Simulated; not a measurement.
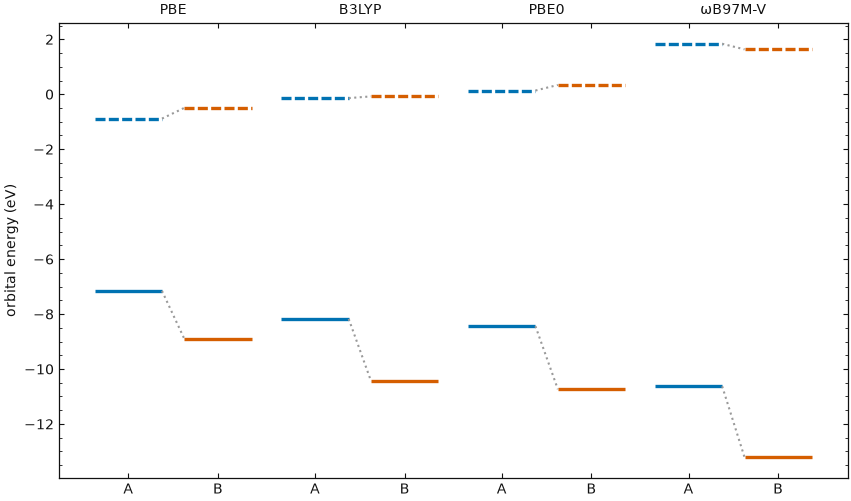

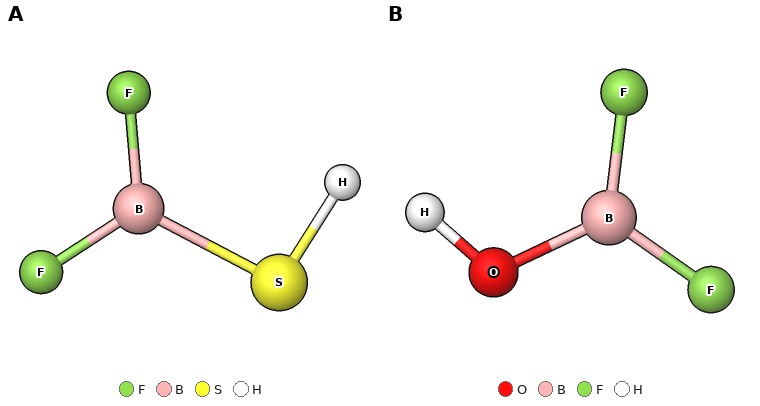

One change: A, BHSF₂ (SMILES FB(F)S), becomes B, BHOF₂ (SMILES OB(F)F). SH on B is replaced by OH. HOMO (solid) and LUMO (dashed) computed in def2-TZVPP at PBE0-D4/def2-TZVP geometries, both minima by their frequencies, gas phase. Empty levels above zero depend strongly on the basis.

### What does the change do to HOMO and LUMO?

PBE: the HOMO falls by 1.75 eV, the LUMO rises by 0.39 eV, and the separation goes from 6.27 to 8.41 eV. B3LYP: the HOMO falls by 2.27 eV, the LUMO rises by 0.06 eV, and the separation goes from 8.04 to 10.37 eV. PBE0: the HOMO falls by 2.30 eV, the LUMO rises by 0.20 eV, and the separation goes from 8.58 to 11.07 eV. ωB97M-V: the HOMO falls by 2.59 eV, the LUMO falls by 0.20 eV, and the separation goes from 12.46 to 14.85 eV.

### Do the functionals agree on the effect?

Not on every direction; the HOMO shift lies between −2.59 and −1.75 eV and the LUMO shift between −0.20 and 0.39 eV, while the separations themselves differ by up to 6.4 eV between functionals.
